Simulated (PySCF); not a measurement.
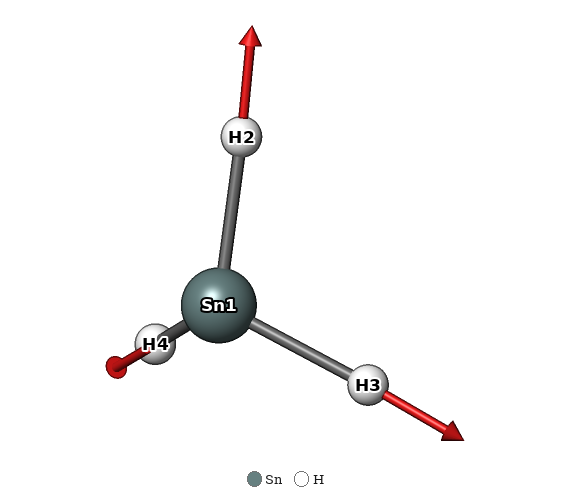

The arrows show one normal mode. The species is neutral and a spin doublet. Harmonic vibrations computed with UKS-based PBE0, Sn def2-TZVP with ECP28, H def2-TZVP; scalar-relativistic core potentials; density fitting (PySCF 2.14.0) at a stationary point of the same level.

Q: What kind of motion is it?

A: Mostly in-phase stretching of 3 Sn–H bonds.

Q: Estimate its harmonic wavenumber.

A: 1874 cm⁻¹, symmetry a1 in C3v, infrared intensity 24 km/mol; it is mode 4 of 6 counted from the lowest.

Run time: the PySCF run behind this (4 atoms in its input) needed 8.9 s (wall time) on 4 threads (processor not recorded).
